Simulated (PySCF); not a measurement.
**Run report: C$_{6}$H$_{4}$F$_{3}$ (charge +1), NMR shielding calculation**

- system: C$_{6}$H$_{4}$F$_{3}$, charge +1
- method: GIAO PBE0/pcSseg-1 NMR shielding, non-relativistic, gas phase (PySCF 2.14.0)

The geometry comes from this level: PBE0-D3(BJ)/def2-SVP. Figures and captions count atoms from 1; the log counts them from 0 in places.

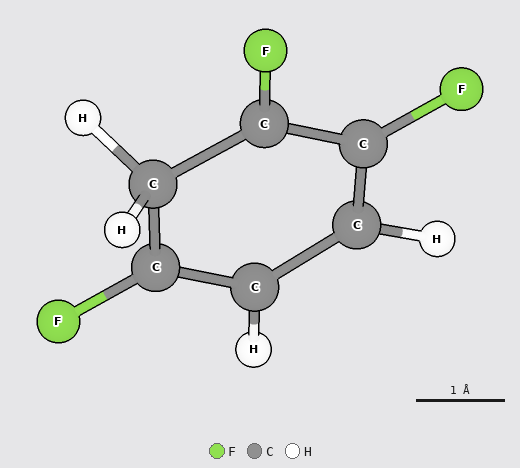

**Figure 1.** The structure as given in the input (ball-and-stick view, seen at a tilt). Bond lengths as drawn: C–C 1.37 to 1.47 Å, C–F 1.29 to 1.31 Å and C–H 1.09 to 1.11 Å.

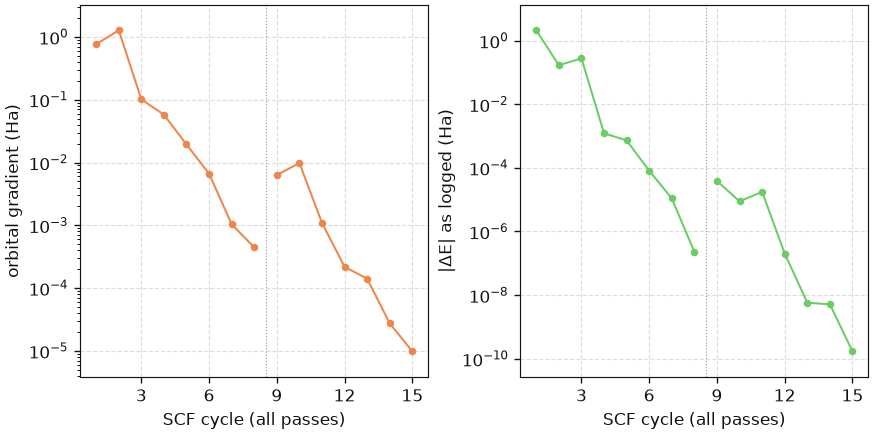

**Figure 2.** Convergence of the self-consistent field: orbital gradient and size of the energy change against the SCF cycle. The dotted line marks the change from a coarse to the final integration grid. The first 8 cycles use a coarse grid, the final grid takes over at cycle 9, and the field converges after 15 cycles in all.

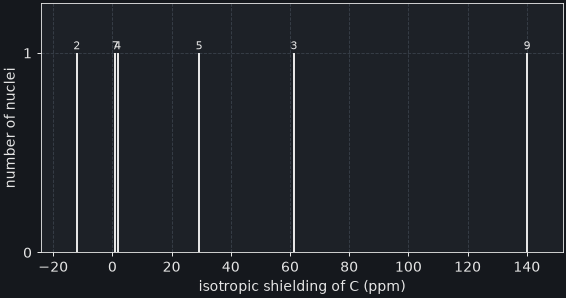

**Figure 3.** Isotropic shieldings of the carbon nuclei in this fixed geometry, labelled by atom number; shielding grows to the right, so chemical shift grows to the left. The least shielded is C2 (−12.0 ppm), the most shielded C9 (140.1 ppm).

These pictures come from the run below.

### The input
```
{"job": {"kind": "nmr", "xc": "PBE0", "basis": "pcSseg-1", "pop": false}, "charge": 1, "multiplicity": 1}
F     -2.288346     1.381975     0.266672
C     -1.217092     0.666356     0.198785
C     -1.241532    -0.684831     0.430956
C     -0.031618    -1.388766     0.339083
C      1.199951    -0.791179     0.024373
F      2.287099    -1.511000    -0.042451
C      1.235913     0.566036    -0.208471
F      2.338190     1.167310    -0.495479
C      0.019105     1.389227    -0.141761
H     -2.176342    -1.190344     0.679746
H     -0.021046    -2.469572     0.520037
H     -0.119676     1.917948    -1.110046
H      0.173249     2.222526     0.577152
```

The first line tells a small driver script what to run in PySCF; the rest is the geometry in Å.

Run as:
```bash
OMP_NUM_THREADS=1 python <driver script> task.json out
```

### What the program printed
```
coarse grid: 12256 points
cycle   1  E = -529.4493246878  dE =  2.102e+00  |g| = 7.657e-01  |ddm| = 3.569e+00
cycle   2  E = -529.2806420119  dE =  1.687e-01  |g| = 1.270e+00  |ddm| = 1.440e+00
cycle   3  E = -529.5582791900  dE = -2.776e-01  |g| = 1.016e-01  |ddm| = 9.442e-01
cycle   4  E = -529.5595035180  dE = -1.224e-03  |g| = 5.766e-02  |ddm| = 1.115e-01
cycle   5  E = -529.5602347929  dE = -7.313e-04  |g| = 1.939e-02  |ddm| = 6.205e-02
cycle   6  E = -529.5603162993  dE = -8.151e-05  |g| = 6.632e-03  |ddm| = 2.247e-02
cycle   7  E = -529.5603272248  dE = -1.093e-05  |g| = 1.041e-03  |ddm| = 6.617e-03
cycle   8  E = -529.5603274528  dE = -2.280e-07  |g| = 4.454e-04  |ddm| = 1.144e-03
final grid: 123552 points
cycle   9  E = -529.6309375640  dE = -3.886e-05  |g| = 6.330e-03  |ddm| = 3.103e-02
cycle  10  E = -529.6309286953  dE =  8.869e-06  |g| = 9.811e-03  |ddm| = 1.166e-02
cycle  11  E = -529.6309462795  dE = -1.758e-05  |g| = 1.093e-03  |ddm| = 7.415e-03
cycle  12  E = -529.6309464820  dE = -2.025e-07  |g| = 2.189e-04  |ddm| = 9.658e-04
cycle  13  E = -529.6309464877  dE = -5.781e-09  |g| = 1.413e-04  |ddm| = 2.938e-04
cycle  14  E = -529.6309464929  dE = -5.116e-09  |g| = 2.743e-05  |ddm| = 1.388e-04
cycle  15  E = -529.6309464930  dE = -1.711e-10  |g| = 9.865e-06  |ddm| = 2.748e-05
converged SCF energy = -529.6309464930

GIAO shielding tensors (ppm)
atom      isotropic    diamagn.    paramagn.     s11        s22        s33       span
  0 F      168.377     473.272    -304.895     19.145     86.195    399.790    380.644
  1 C      -12.017     254.845    -266.862   -123.109      4.479     82.579    205.687
  2 C       61.324     256.367    -195.044    -21.055     42.941    162.085    183.140
  3 C        1.787     259.757    -257.970    -99.938    -53.208    158.507    258.445
  4 C       29.307     250.416    -221.109    -28.757     21.518     95.159    123.916
  5 F      302.386     470.681    -168.295    216.643    253.292    437.223    220.581
  6 C        1.012     255.665    -254.653    -80.318     -4.932     88.285    168.603
  7 F      193.964     471.196    -277.233     57.428     84.471    439.991    382.563
  8 C      140.107     256.504    -116.397    116.581    151.434    152.306     35.726
  9 H       23.584      28.017      -4.434     20.723     23.576     26.452      5.729
 10 H       21.939      27.638      -5.699     19.496     20.604     25.716      6.221
 11 H       26.341      26.253       0.088     21.217     25.622     32.184     10.967
 12 H       26.322      25.835       0.487     21.170     25.668     32.128     10.958
```

### Summary

```csv
quantity,value
outcome,converged
total energy,−529.630946 hartree
HOMO,−13.05 eV
LUMO,−8.98 eV
"isotropic shielding, F",168.4 to 302.4 ppm
"isotropic shielding, C",−12.0 to 140.1 ppm
"isotropic shielding, H",21.9 to 26.3 ppm
hardware,"1 CPU thread, shared host"
wall time,15 s
peak memory,1 GiB
```
